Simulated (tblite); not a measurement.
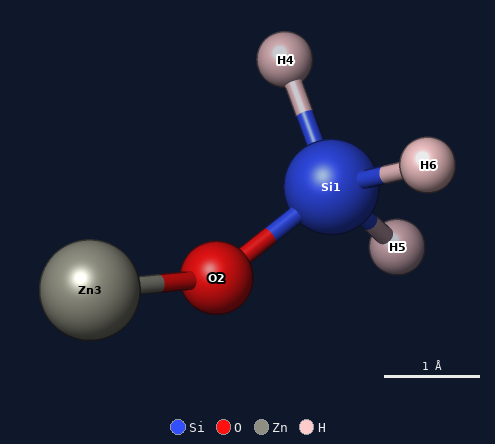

The input geometry (ball-and-stick view, seen at a tilt; atoms are numbered from 1 in the order of the input). Sticks mark near contacts. Bond lengths as drawn: H–Si 1.49 Å, O–Si 1.62 Å and O–Zn 1.81 Å.

# Energy and gradient calculation of ZnSiH3O

System: ZnSiH3O, multiplicity 2.
Method: GFN1-xTB, R-SCC (tblite 0.8.0).

The geometry comes from this level: PBE0-D4/def2-TZVP.

### The program's output
```
------------------------------------------------------------
  cycle        total energy    energy error   density error
------------------------------------------------------------
      1     -8.843007477754  -8.8834364E+00   5.8859527E-01
      2     -9.027844441186  -1.8483696E-01   2.7242202E-01
      3     -9.033216926263  -5.3724851E-03   1.1180384E-01
      4     -9.034250290488  -1.0333642E-03   2.6333083E-02
      5     -9.034352128426  -1.0183794E-04   4.7848376E-03
      6     -9.034360008696  -7.8802693E-06   9.6599485E-04
      7     -9.034358659229   1.3494668E-06   1.2968728E-03
      8     -9.034360693670  -2.0344411E-06   6.9740931E-04
      9     -9.034361485949  -7.9227903E-07   1.4591122E-04
     10     -9.034361513859  -2.7909911E-08   5.4236782E-05
     11     -9.034361518412  -4.5530122E-09   1.3468299E-05
     12     -9.034361518717  -3.0540903E-10   5.0751599E-09
------------------------------------------------------------

 total:                                   0.005 sec
Energy: -23719.71255365 kJ/mol
HOMO -10.2881 eV
LUMO -4.6497 eV, gap 5.6384 eV
|mu|: 3.8613 D, components -1.7145 -3.4362 0.4031
atom     charge      dE/dx        dE/dy        dE/dz   (Eh/bohr)
Si1      0.3063   -0.0008778    0.0027823    0.0014458
O 2     -0.5003   -0.0100721   -0.0423839   -0.0039251
Zn3      0.4567    0.0105123    0.0216213   -0.0023334
H 4     -0.0948   -0.0095364    0.0067957   -0.0018502
H 5     -0.0732    0.0085524    0.0081688   -0.0047342
H 6     -0.0947    0.0014217    0.0030158    0.0113971
gradient norm 0.054324 Eh/bohr
```

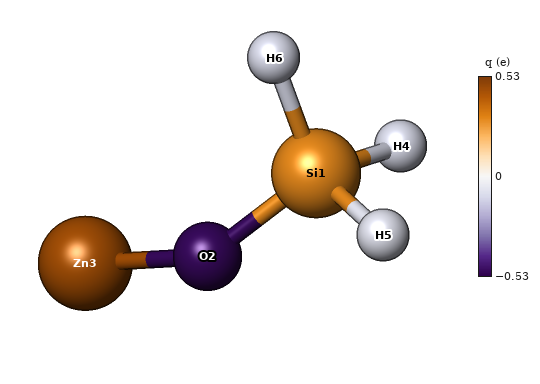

Mulliken charges, as the colour of each atom (ball-and-stick view, seen at a tilt; atoms are numbered from 1 in the order of the input). By element: Si +0.31, O −0.50, Zn +0.46 and H −0.09 to −0.07 e.

This output came from the following input.

### The input (script.py)
```python
import json
import numpy as np
from tblite.interface import Calculator

symbols = ["Si", "O", "Zn", "H", "H", "H"]
numbers = np.array([14, 8, 30, 1, 1, 1])
positions = np.array([  # bohr
    [0.294041, 0.963382, 0.039117],
    [0.242074, -1.994984, -0.763071],
    [-1.425042, -4.937098, -0.254168],
    [-2.120462, 2.275419, -0.603767],
    [2.383701, 2.273152, -1.316005],
    [0.705435, 1.299187, 2.810779],
])

tb = Calculator("GFN1-xTB", numbers, positions, charge=0, uhf=1)
tb.set("accuracy", 0.1)
result = tb.singlepoint()

print(f"Energy: {result.get('energy') * 2625.4996:.8f} kJ/mol")
eps = np.atleast_2d(result.get("orbital-energies")) * 27.211386
occ = np.atleast_2d(result.get("orbital-occupations"))
filled = occ.sum(axis=0) if eps.shape[0] == 1 else occ[0]
homo = np.nonzero(filled > 0.5)[0].max()
print(f"HOMO {eps[0, homo]:.4f} eV")
if homo + 1 < eps.shape[1]:
    print(f"LUMO {eps[0, homo + 1]:.4f} eV, gap {eps[0, homo + 1] - eps[0, homo]:.4f} eV")
mu = result.get("dipole") * 2.541746
print(f"|mu|: {np.linalg.norm(mu):.4f} D, components " + " ".join(f"{c:.4f}" for c in mu))
q = result.get("charges")
g = result.get("gradient")
print("atom     charge      dE/dx        dE/dy        dE/dz   (Eh/bohr)")
for i, s in enumerate(symbols):
    print(f"{s:<2}{i + 1:<3} {q[i]:9.4f} {g[i, 0]:12.7f} {g[i, 1]:12.7f} {g[i, 2]:12.7f}")
print(f"gradient norm {np.linalg.norm(g):.6f} Eh/bohr")
out = {k: np.asarray(result.get(k)).tolist() for k in ("energy", "gradient", "charges", "dipole", "orbital-energies", "orbital-occupations")}
out.update(symbols=symbols, positions=(positions * 0.529177210903).tolist())
json.dump(out, open("results.json", "w"))
```

Launched with:
```bash
python script.py
```

### Results in brief

- outcome: converged
- total energy: −9.034362 hartree
- basis functions: 23
- largest force: 2.249 eV/Å
- dipole moment: 3.86 D
- hardware: 1 thread of Intel Xeon @ 2.70GHz, 189 GiB of memory available, shared host
- peak memory: 0.067 GiB

The record of the run, not the program, notes: no spin polarisation.

Cost: the tblite run behind this (6 atoms in its input) took 0.2 s of wall time on one thread of Intel Xeon at 2.7 GHz. The machine was shared, so the time is rough.
